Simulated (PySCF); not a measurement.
C$_{4}$H$_{7}$F$_{3}$Si

Input file:

```
{"job": {"kind": "nmr", "xc": "PBE0", "basis": "pcSseg-1"}, "charge": 0, "multiplicity": 1}
F      3.077724    -1.466339    -0.724619
C      1.766617    -1.221568    -0.873777
C      1.057859    -0.507787    -0.009618
F      1.650606     0.002812     1.093985
C     -0.374580    -0.151517    -0.144352
Si    -0.550122     1.754725    -0.425990
C     -1.139532    -0.584891     1.102591
F     -2.454861    -0.208754     0.997537
H      1.354020    -1.658711    -1.768336
H     -0.781915    -0.683524    -1.006057
H      0.017054     2.428873     0.738383
H      0.217553     2.040313    -1.638174
H     -1.968111     2.043454    -0.595302
H     -0.743468    -0.105143     2.002588
H     -1.133259    -1.673953     1.229229
```

Launched as:

```sh
OMP_NUM_THREADS=1 python probes_run.py task.json out
```

Geometry: GFN2-xTB.

The calculation used PBE0/pcSseg-1, SCF density, gas phase, non-relativistic in PySCF 2.14.0.

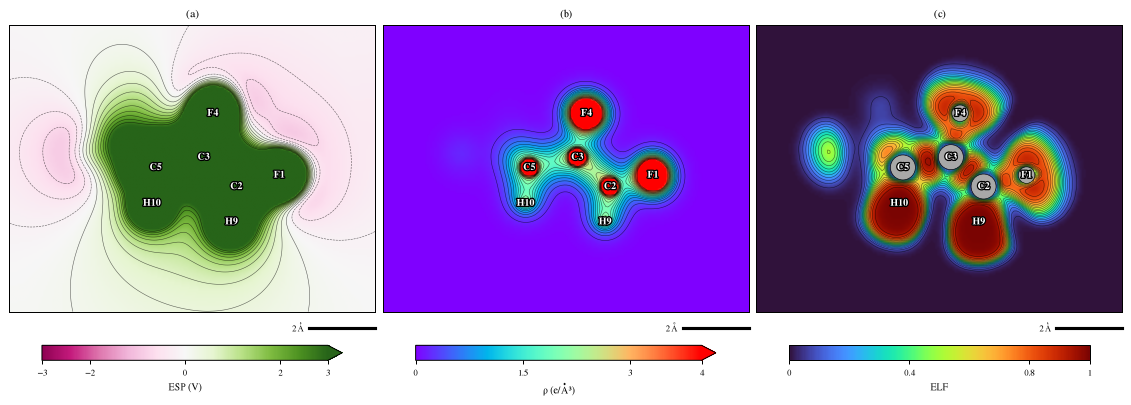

Figure 1. (a) electrostatic potential; (b) total electron density; (c) ELF on the plane of atoms C3, C2 and H9. Grey discs cover the atomic cores in the ELF map.

Q: Read the bonding off the picture.

A: Atoms in the plane: F, C and H.
C–C (1.33 Å): ρ at the midpoint is about 2.4 e/Å³; the ELF peaks at about 0.90 between the atoms (a multiple bond).
C–F (1.34 Å): ρ at the midpoint is about 2.3 e/Å³; the ELF peaks at about 0.85 between the atoms (a shared but strongly polarised pair).
C–H (1.08 Å): the density is about 2.1 e/Å³ at the midpoint; the ELF climbs to about 1 towards the hydrogen, as it does in any bond to H: a covalent bond by its length.
C–C (1.48 Å): the density is about 1.8 e/Å³ at the midpoint; the ELF peaks at about 0.95 between the atoms: a shared electron pair.
The ELF also peaks beside F1 and F4, away from the bonds: lone-pair regions.
In this plane, outside the dense part of the molecule, the potential is most negative (−0.9 V) near F1.

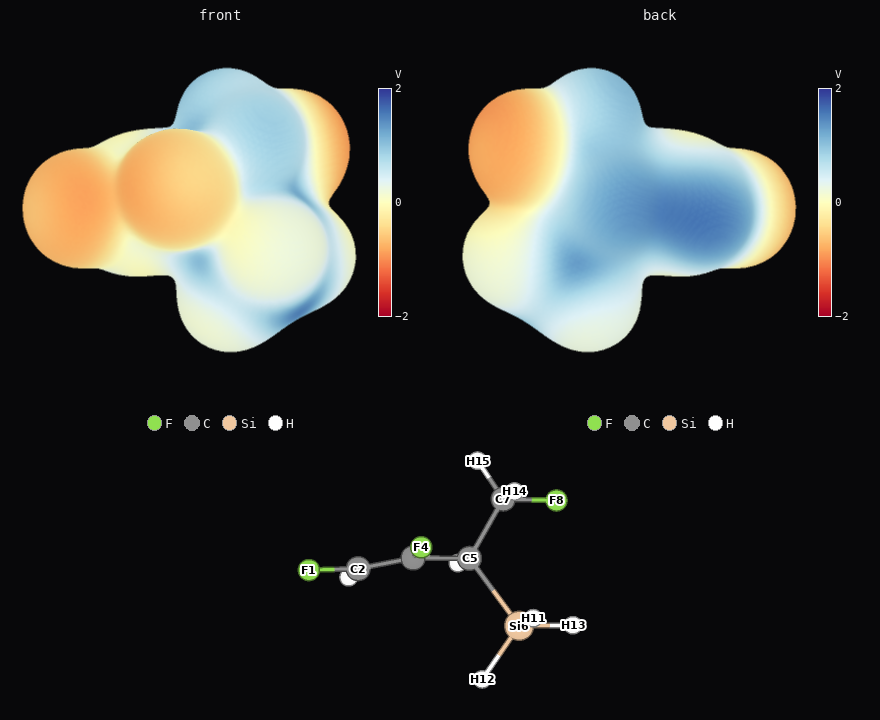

Figure 2. The molecular electrostatic potential painted on the density surface at 0.002 e/bohr³, seen from the front and from behind; the colour scale runs from red (negative) to blue (positive). The bare structure is drawn below in the same view.

Q: Where is the surface potential most negative and most positive?

A: The most negative region (about −0.9 V) lies over F1 and F8, the most positive (about +1.6 V) over H9.

Q: How polar is the molecule by this calculation?

A: Its dipole moment is 1.51 D.

Timing: the PBE0/pcSseg-1 NMR shielding run behind this (15 atoms in its input) took 55 s of wall time on one thread of Arm Neoverse N1, with a peak memory of 0.74 GiB. The host was shared, so the time is rough.
